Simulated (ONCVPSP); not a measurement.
## Run report: Fm, pseudopotential generation

Fermium (Fm, Z = 100), core [Xe] 4f14 5d10 6s2, reference valence 5f12 6p6 7s2, valence charge 20. Computed at this level: ONCV potential, PW91, scalar-relativistic, made with ONCVPSP 4.0.1.

## Input file
```
# ATOM AND REFERENCE CONFIGURATION
# atsym  z   nc   nv     iexc    psfile
  Fm 100.00   14    3  -109134      upf
#
#   n    l    f
    1    0    2.00
    2    0    2.00
    2    1    6.00
    3    0    2.00
    3    1    6.00
    3    2   10.00
    4    0    2.00
    4    1    6.00
    4    2   10.00
    4    3   14.00
    5    0    2.00
    5    1    6.00
    5    2   10.00
    6    0    2.00
    5    3   12.00
    6    1    6.00
    7    0    2.00
#
# PSEUDOPOTENTIAL AND OPTIMIZATION
# lmax
    3
#
#   l,   rc,      ep,       ncon, nbas, qcut
    0    3.45    0.00    4    9    1.70
    1    2.60    0.00    3    7    4.70
    2    3.15    0.13    4    8    2.70
    3    1.20    0.00    4    9   14.40
#
# LOCAL POTENTIAL
# lloc, lpopt,  rc(5),   dvloc0
    3    5    1.20    0.00
#
# VANDERBILT-KLEINMAN-BYLANDER PROJECTORs
# l, nproj, debl
    0    3    0.80
    1    3    1.90
    2    2    0.90
    3    0    1.30
#
# MODEL CORE CHARGE
# icmod, fcfact, rcfact
    1    0.65    0.00
#
# LOG DERIVATIVE ANALYSIS
# epsh1, epsh2, depsh
   -2.00    5.00    0.02
#
# OUTPUT GRID
# rlmax, drl
    6.00    0.01
#
# TEST CONFIGURATIONS
# ncnf
    4
# nvcnf
#   n    l    f
    3
    5    3   12.00
    6    1    6.00
    7    0    1.00
#
    3
    5    3   12.00
    6    1    6.00
    7    0    0.00
#
    3
    5    3   11.00
    6    1    6.00
    7    0    0.00
#
    3
    5    3   13.00
    6    1    6.00
    7    0    0.00
#
```

Hardware: 1 CPU thread, shared host.

Launched with:
```bash
oncvpsp.x < Fm.dat > Fm.out
```

## Log (extracts)
```
ONCVPSP  (Optimized Norm-Conservinng Vanderbilt PSeudopotential)
scalar-relativistic version 4.0.1

#   n    l    f        energy (Ha)
    1    0    2.00    -5.2552803E+03
    2    0    2.00    -1.0154142E+03
    2    1    6.00    -8.1385130E+02
    3    0    2.00    -2.6294534E+02
    3    1    6.00    -2.0813004E+02
    3    2   10.00    -1.6708019E+02
    4    0    2.00    -7.0085057E+01
    4    1    6.00    -5.2273347E+01
    4    2   10.00    -3.6634456E+01
    4    3   14.00    -2.0817589E+01
    5    0    2.00    -1.6073960E+01
    5    1    6.00    -1.0369811E+01
    5    2   10.00    -5.0178002E+00
    6    0    2.00    -2.2097855E+00
    5    3   12.00    -1.8425865E-01
    6    1    6.00    -9.1708886E-01
    7    0    2.00    -1.5038453E-01

Reference configufation results
  iterations    40
  all-electron total energy (Ha)   -3.47362089D+04

Begin loop to  construct optimized pseudo wave functions
and semi-local pseudopoentials for all angular momenta

   Wellstate for l =  0  n =  9
     eigenvalue =   0.6496
     asymptotic potential =   1.1496
     half-point radius =  8.0154

   Wellstate for l =  0  n =  9
     eigenvalue =   1.4496
     asymptotic potential =   1.9496
     half-point radius =  5.4600

Calculating optimized projector #   1

 for l=   0

    Fraction of norm inside rc  0.445208
    Optimizing pswf for qcut=   1.69 a_B^-1,  ecut=   1.44 Ha
    Residual kinetic energy error=  2.60D-03 Ha

    Energy error per electron        Cutoff
         Ha          eV             Ha
         0.01000     0.27211        0.79
         0.00100     0.02721        3.14
         0.00010     0.00272       17.49
         0.00001     0.00027       20.73

Calculating optimized projector #   2

 for l=   0

    Fraction of norm inside rc  0.145090
    Optimizing pswf for qcut=   1.69 a_B^-1,  ecut=   1.44 Ha
    Residual kinetic energy error=  3.85D-02 Ha

    Energy error per electron        Cutoff
         Ha          eV             Ha
         0.01000     0.27211        1.81
         0.00100     0.02721        5.54
         0.00010     0.00272       18.87
         0.00001     0.00027       24.18

Calculating optimized projector #   3

 for l=   0

    Fraction of norm inside rc  0.246057
    Optimizing pswf for qcut=   1.69 a_B^-1,  ecut=   1.44 Ha
    Residual kinetic energy error=  2.03D-01 Ha

    Energy error per electron        Cutoff
         Ha          eV             Ha
         0.01000     0.27211        4.78
         0.00100     0.02721       12.90
         0.00010     0.00272       28.76
         0.00001     0.00027       33.99

   Wellstate for l =  1  n =  8
     eigenvalue =   0.9829
     asymptotic potential =   1.4829
     half-point radius =  5.1018

   Wellstate for l =  1  n =  9
     eigenvalue =   2.8829
     asymptotic potential =   3.3829
     half-point radius =  4.3749

Calculating optimized projector #   1

 for l=   1

    Fraction of norm inside rc  0.945375
    Optimizing pswf for qcut=   4.70 a_B^-1,  ecut=  11.03 Ha
    Residual kinetic energy error=  1.60D-07 Ha

    Energy error per electron        Cutoff
         Ha          eV             Ha
         0.01000     0.27211        5.18
         0.00100     0.02721        6.85
         0.00010     0.00272        8.22
         0.00001     0.00027        9.27

Calculating optimized projector #   2

 for l=   1

    Fraction of norm inside rc  0.183669
    Optimizing pswf for qcut=   4.70 a_B^-1,  ecut=  11.03 Ha
    Residual kinetic energy error=  6.65D-06 Ha

    Energy error per electron        Cutoff
         Ha          eV             Ha
         0.01000     0.27211        4.75
         0.00100     0.02721        6.40
         0.00010     0.00272        7.56
         0.00001     0.00027       10.00

Calculating optimized projector #   3

 for l=   1

    Fraction of norm inside rc  0.172210
    Optimizing pswf for qcut=   4.70 a_B^-1,  ecut=  11.03 Ha
    Residual kinetic energy error=  4.20D-05 Ha

    Energy error per electron        Cutoff
         Ha          eV             Ha
         0.01000     0.27211        5.76
         0.00100     0.02721        7.34
         0.00010     0.00272        9.40
         0.00001     0.00027       26.15

WARNING wellstate: moderately localized bound state found for n= 6 l=  2
WARNING scattering state with energy  0.05000000
WARNING will be used for the first projector

   Wellstate for l =  2  n =  7
     eigenvalue =   0.0500
     asymptotic potential =   0.5500
     half-point radius = 29.9424

   Wellstate for l =  2  n =  8
     eigenvalue =   0.9500
     asymptotic potential =   1.4500
     half-point radius =  6.5294

Calculating optimized projector #   1

 for l=   2

    Fraction of norm inside rc  0.113731
    Optimizing pswf for qcut=   2.70 a_B^-1,  ecut=   3.65 Ha
    Residual kinetic energy error=  1.76D-03 Ha

    Energy error per electron        Cutoff
         Ha          eV             Ha
         0.01000     0.27211        2.47
         0.00100     0.02721        4.21
         0.00010     0.00272       19.32
         0.00001     0.00027       23.87

Calculating optimized projector #   2

 for l=   2

    Fraction of norm inside rc  0.172684
    Optimizing pswf for qcut=   2.70 a_B^-1,  ecut=   3.65 Ha
    Residual kinetic energy error=  2.54D-02 Ha

    Energy error per electron        Cutoff
         Ha          eV             Ha
         0.01000     0.27211        4.24
         0.00100     0.02721        7.86
         0.00010     0.00272       15.50
         0.00001     0.00027       24.33

Calculating optimized projector #   1

 for l=   3

    Fraction of norm inside rc  0.654596
    Optimizing pswf for qcut=  14.41 a_B^-1,  ecut= 103.82 Ha
    Residual kinetic energy error=  1.14D-06 Ha

    Energy error per electron        Cutoff
         Ha          eV             Ha
         0.01000     0.27211       65.29
         0.00100     0.02721       78.33
         0.00010     0.00272       87.86
         0.00001     0.00027       95.82

Construct Vanderbilt / Kleinmman-Bylander projectors

B matrix Hermiticity error, ll=   0
   1   2   -2.9777E-05
   1   3   -7.2756E-05
   2   3   -3.9384E-05

  Orthonormal projector coefficients  1.7420E+01  2.8483E+00  8.7958E-01

B matrix Hermiticity error, ll=   1
   1   2   -2.1132E-04
   1   3    4.2340E-04
   2   3    1.4293E-04

  Orthonormal projector coefficients  1.7050E+01  1.7669E+00  1.7896E-01

B matrix Hermiticity error, ll=   2
   1   2    2.0810E-05

  Orthonormal projector coefficients  7.2025E+00 -1.8231E+00

Model core correction analysis
  based on d2Exc/dn_idn_j

d2excae - all-electron derivatives

   -1.511892D-02   -1.031559D-02   -1.538865D-03
   -1.031209D-02   -1.901850D-02   -3.111496D-03
   -1.655304D-03   -3.449993D-03   -1.014001D-02

d2excps - pseudofunction derivatives with no core correction

   -2.741958D-02   -1.560201D-02   -1.678552D-03
   -1.559856D-02   -1.994570D-02   -3.886904D-03
   -1.795571D-03   -4.227050D-03   -9.782079D-03

rms 2nd derivative error    4.823911E-03

Polynomial model core charge

d2excps - pseudofunction derivatives with core correction

   -1.609122D-02   -1.167983D-02   -1.508188D-03
   -1.167636D-02   -1.710821D-02   -3.702934D-03
   -1.624622D-03   -4.041368D-03   -9.661835D-03

rms 2nd derivative error    1.013629E-03

Pseudoatom total energy -132.288711

Diagnostic tests using Vanderbilt-Kleinman-Bylander pseudopotentials
  1 or more projectors used as specified by nproj input data

   l    rcore       rmatch      e in        delta e   norm test  slope test

   0   3.4612316   3.5663221  -0.1503845  -0.0000002   1.0000201   1.0000254
   0   3.4612316   3.5663221   0.6496155   0.0000007   1.0001224   1.0001224
   0   3.4612316   3.5663221   1.4496155   0.0000130   1.0001306   1.0001306

   1   2.6129167   2.6922505  -0.9170889   0.0000008   1.0000963   1.0000956
   1   2.6129167   2.6922505   0.9829111   0.0000453   1.0001704   1.0001704
   1   2.6129167   2.6922505   2.8829111   0.0000043   1.0002824   1.0002824

   2   3.1641783   3.2602496   0.0500000   0.0000001   1.0000518   1.0000518
   2   3.1641783   3.2602496   0.9500000   0.0000062   1.0001010   1.0001010

   3   1.2005716   1.2370236  -0.1842586   0.0000187   1.0000078   0.9999806

 Testing for bound ghosts
   n   l    E NL Schr. Eq   E Basis Diag.   E Cutoff

       0                      -15.375650     37.23  WARNING - GHOST(-)
       0                       -1.522058     37.23  WARNING - GHOST(-)
   1   0       -0.150385       -0.149767     37.23

       1                       -1.638036     44.62  WARNING - GHOST(-)
   2   1       -0.917088       -0.916915     44.62

       2                       -2.355284     34.44  WARNING - GHOST(-)
   3   2       -0.019979       -0.014345     34.44

 Testing for highly-localized positive-energy ghosts
       l    <radius>/rc     E Basis Diag.   E Cutoff

Test configuration 0

   n   l     f        eae           eps        diff
   1   0  2.0000-5255.28033099
   2   0  2.0000-1015.41415956
   2   1  6.0000 -813.85130294
   3   0  2.0000 -262.94534205
   3   1  6.0000 -208.13003844
   3   2 10.0000 -167.08019103
   4   0  2.0000  -70.08505739
   4   1  6.0000  -52.27334695
   4   2 10.0000  -36.63445601
   4   3 14.0000  -20.81758890
   5   0  2.0000  -16.07396044
   5   1  6.0000  -10.36981080
   5   2 10.0000   -5.01780022
   6   0  2.0000   -2.20978553
   5   3 12.0000   -0.18425865   -0.18423997    1.87D-05
   6   1  6.0000   -0.91708886   -0.91708805    8.10D-07
   7   0  2.0000   -0.15038453   -0.15038474   -2.08D-07

    Total energies and differences
      AE_ref= -3.47362089D+04  AE_tst= -3.47362089D+04  dif=  0.00D+00
      PS_ref= -1.32288711D+02  PS_tst= -1.32288711D+02  dif=  0.00D+00
      PSP excitation error=  0.00D+00

Test configuration 1

   n   l     f        eae           eps        diff
   1   0  2.0000-5255.53212634
   2   0  2.0000-1015.66504039
   2   1  6.0000 -814.10219025
   3   0  2.0000 -263.19543119
   3   1  6.0000 -208.38012030
   3   2 10.0000 -167.33029195
   4   0  2.0000  -70.33526361
   4   1  6.0000  -52.52357246
   4   2 10.0000  -36.88467359
   4   3 14.0000  -21.06772254
   5   0  2.0000  -16.32428110
   5   1  6.0000  -10.62033607
   5   2 10.0000   -5.26868110
   6   0  2.0000   -2.46292279
   5   3 12.0000   -0.43572331   -0.43532945    3.94D-04
   6   1  6.0000   -1.16959471   -1.16991004   -3.15D-04
   7   0  1.0000   -0.35268101   -0.35330609   -6.25D-04

    Total energies and differences
      AE_ref= -3.47362089D+04  AE_tst= -3.47359598D+04  dif=  2.49D-01
      PS_ref= -1.32288711D+02  PS_tst= -1.32039217D+02  dif=  2.49D-01
      PSP excitation error= -4.19D-04

Test configuration 2

   n   l     f        eae           eps        diff
   1   0  2.0000-5255.82423905
   2   0  2.0000-1015.95568295
   2   1  6.0000 -814.39283648
   3   0  2.0000 -263.48483927
   3   1  6.0000 -208.66951529
   3   2 10.0000 -167.61971652
   4   0  2.0000  -70.62483985
   4   1  6.0000  -52.81317300
   4   2 10.0000  -37.17425890
   4   3 14.0000  -21.35717936
   5   0  2.0000  -16.61397496
   5   1  6.0000  -10.91030876
   5   2 10.0000   -5.55912096
   6   0  2.0000   -2.75589053
   5   3 12.0000   -0.72635077   -0.72675368   -4.03D-04
   6   1  6.0000   -1.45983558   -1.46210265   -2.27D-03

    Total energies and differences
      AE_ref= -3.47362089D+04  AE_tst= -3.47354937D+04  dif=  7.15D-01
      PS_ref= -1.32288711D+02  PS_tst= -1.31571148D+02  dif=  7.18D-01
      PSP excitation error= -2.43D-03

Test configuration 3

   n   l     f        eae           eps        diff
   1   0  2.0000-5256.41625828
   2   0  2.0000-1016.55670389
   2   1  6.0000 -814.99351740
   3   0  2.0000 -264.09516142
   3   1  6.0000 -209.27987210
   3   2 10.0000 -168.22983503
   4   0  2.0000  -71.23369908
   4   1  6.0000  -53.42164699
   4   2 10.0000  -37.78273629
   4   3 14.0000  -21.96668052
   5   0  2.0000  -17.21983871
   5   1  6.0000  -11.51240106
   5   2 10.0000   -6.15376530
   6   0  2.0000   -3.29454096
   5   3 11.0000   -1.28320058   -1.28556417   -2.36D-03
   6   1  6.0000   -1.95330946   -1.96053412   -7.22D-03

    Total energies and differences
      AE_ref= -3.47362089D+04  AE_tst= -3.47344925D+04  dif=  1.72D+00
      PS_ref= -1.32288711D+02  PS_tst= -1.30570486D+02  dif=  1.72D+00
      PSP excitation error= -1.86D-03

Test configuration 4

   n   l     f        eae           eps        diff
   1   0  2.0000-5255.32371141
   2   0  2.0000-1015.44850369
   2   1  6.0000 -813.88590241
   3   0  2.0000 -262.97094102
   3   1  6.0000 -208.15555578
   3   2 10.0000 -167.10595567
   4   0  2.0000  -70.11101244
   4   1  6.0000  -52.29944530
   4   2 10.0000  -36.66045323
   4   3 14.0000  -20.84274627
   5   0  2.0000  -16.10011749
   5   1  6.0000  -10.39838138
   5   2 10.0000   -5.05147077
   6   0  2.0000   -2.28409913
   5   3 13.0000   -0.24777956   -0.24818876   -4.09D-04
   6   1  6.0000   -1.02289968   -1.02303088   -1.31D-04

    Total energies and differences
      AE_ref= -3.47362089D+04  AE_tst= -3.47359741D+04  dif=  2.35D-01
      PS_ref= -1.32288711D+02  PS_tst= -1.32050246D+02  dif=  2.38D-01
      PSP excitation error= -3.66D-03
```

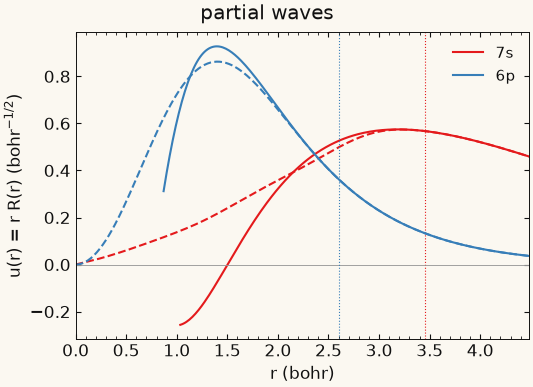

*All-electron valence functions (solid) with their pseudo partners (dashed). Dotted lines mark the matching radii. The innermost oscillations of some all-electron curves aren't drawn.*

Pseudo-waves: 7s has no node; 6p has no node.

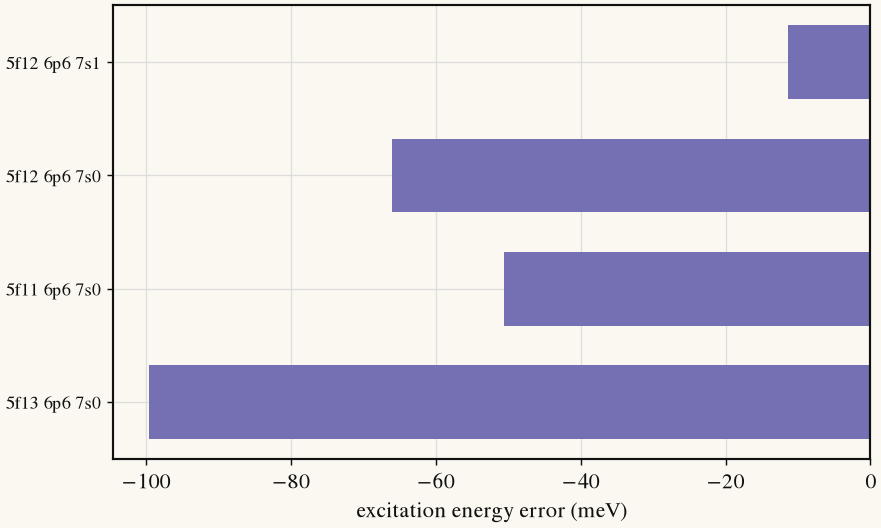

*Errors, all-electron minus pseudo, of the energies of valence configurations relative to the unpolarised reference 5f12 6p6 7s2.*

- Worst configuration: 5f13 6p6 7s0 (charge +1): the error is -100 meV on an all-electron energy of +6.39 eV relative to the reference, or 1.6 %.
- Configurations within 10 meV and within 50 meV: 0 and 1 of 4. The potential isn't sound: its ghost test gives GHOST(-) flagged for s at -418.4 eV, s at -41.4 eV, p at -44.6 eV, d at -64.1 eV; no localised positive-energy state flagged.

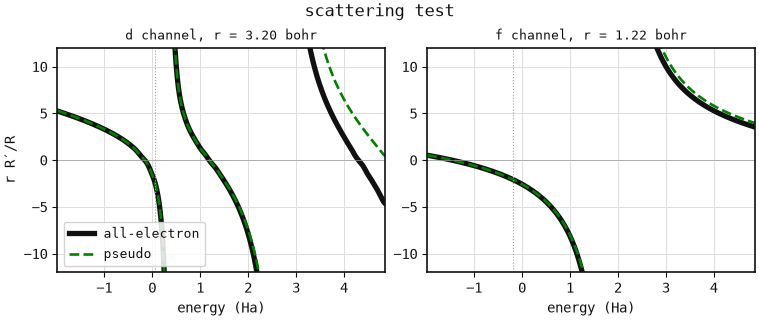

*Logarithmic derivatives r R′/R at the test radius against energy, all-electron atom (solid) and pseudo-atom (dashed). Here R(r) is the radial function. The dotted line marks the reference energy of the channel. Not drawn: s: not judged, the stored energies step over a narrow level; p: not judged, the stored energies step over a narrow level.*

- Poles, where the radial function vanishes at the test radius: d: all-electron at 0.3 and 2.7 Ha, pseudo at 0.3 and 2.8 Ha; f: all-electron at 1.9 Ha, pseudo at 2.0 Ha.
- Zeros of the logarithmic derivative: d: all-electron -0.2, 1.2 and 4.3 Ha, pseudo -0.2 and 1.2 Ha; f: all-electron -1.5 Ha, pseudo -1.5 Ha.

## Summary

- outcome: generated, with a ghost state
- cutoffs needed: 78 Ha and 88 Ha (the cutoffs at which the residual kinetic energy of the hardest occupied pseudo-wave falls to 1 and 0.1 mHa per electron)
- ghost test: GHOST(-) flagged for s at -418.4 eV, s at -41.4 eV, p at -44.6 eV, d at -64.1 eV; no localised positive-energy state flagged
- largest excitation error: -100 meV (all-electron minus pseudo) for 5f13 6p6 7s0, out of 4 test configurations
- rms error of d²Exc/dni dnj: 4.82 mHa without and 1.01 mHa with the model core
- range over which the phases arctan(r R′/R) at the test radius agree within 0.05 rad (a looser test near the poles than one of phase shifts): d: up to about 3.5 Ha; f: over the whole range computed; s: not judged, the stored energies step over a narrow level; p: not judged, the stored energies step over a narrow level
- wall time: 6.8 s

## Remarks

The potential has a bound ghost state, so it can't be used as it stands. Warnings of the program, in the generation or the tests: wellstate: moderately localized bound state found for n= 6 l= 2.
